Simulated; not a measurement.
Run report: SiNH₅SO₂, single-point calculation

SiNH₅SO₂, SMILES NS.O[Si]O, computed with B3LYP/6-31G*, RKS, dispersion D4.

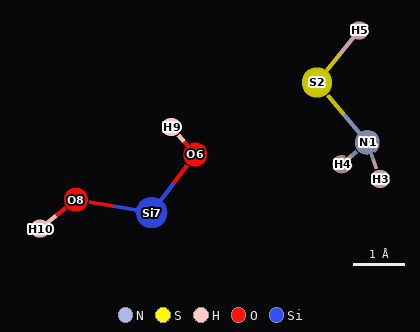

Figure 1. The structure (ball-and-stick view, seen at a tilt; atoms are numbered from 1 in the order of the input). Bond lengths as drawn: H–N 1.01 Å, H–O 0.96 Å, H–S 1.34 Å, N–S 1.72 Å and O–Si 1.64 to 1.66 Å.

## Input
```yaml
crystal:
  periodic: [false, false, false]
  atoms:
    - {symbol: N, position_ang: [-0.162760, -0.507400, -0.231700]}
    - {symbol: S, position_ang: [0.168270, 0.954370, 0.610330]}
    - {symbol: H, position_ang: [0.015040, -1.300690, 0.375430]}
    - {symbol: H, position_ang: [-1.135990, -0.524720, -0.519210]}
    - {symbol: H, position_ang: [1.115440, 1.378440, -0.234860]}
    - {symbol: O, position_ang: [-1.071330, 0.907180, 3.805390]}
    - {symbol: Si, position_ang: [-2.658140, 0.486420, 3.839740]}
    - {symbol: O, position_ang: [-3.167640, 1.453110, 5.092960]}
    - {symbol: H, position_ang: [-0.770690, 1.560800, 4.446590]}
    - {symbol: H, position_ang: [-4.098000, 1.391530, 5.321760]}
basis:
  gaussian:
    orbitals: "6-31G*"
hamiltonian:
  xc: {name: B3LYP}
  dispersion: d4
```

Run on 1 thread of Intel Xeon @ 2.70GHz, 189 GiB of memory available, shared host.

Launch command:
```bash
dft run in.yaml --threads 1 --pin off --max-ram 2610MiB --events-out events.jsonl --progress --plain --runs-dir runs
```

## Output
```
Functional definition: B3LYP
  name "B3LYP"
  parameter a0 = 0.2
  parameter ax = 0.72
  parameter ac = 0.81
  exchange = (1 - a0 - ax)*slater_x + ax*b88_x + a0*exact_x
  correlation = (1 - ac)*vwn_rpa_c + ac*lyp_c
883 factors; integrals over basis functions are off by at most 8.7e-4 eV
mean field evaluation 1: about -24366.5446 eV, gradient 8.3e1 eV
mean field evaluation 2: about -24340.4271 eV, gradient 1.4e2 eV
mean field evaluation 4: about -24378.4999 eV, gradient 5.9e0 eV
mean field evaluation 8: about -24378.8051 eV, gradient 9.0e-1 eV
mean field evaluation 16: about -24378.8074 eV, gradient 2.4e-4 eV
mean field -24378.80740949 eV, -895.9046477495 hartree, gradient 3.9e-5 eV, S^2 0.000000; 0 other end points of the search recorded, 0 dependent functions left out
reference -24378.80767270 eV, -895.9046574224 hartree; 29, 29 occupied and 64, 64 virtual orbitals, 883 factors
Total energy: -24379.07524346 eV, -895.9144904663 hartree
```

## Results in brief

| quantity | value |
| --- | --- |
| outcome | converged |
| total energy | −895.914490 hartree |
| SCF energy | −895.904657 hartree |
| dispersion energy | −0.009833 hartree |
| basis functions | 93 |
| SCF solution under orbital rotations | stable |
| wall time | 4.2 s |
| peak memory | 0.18 GiB |
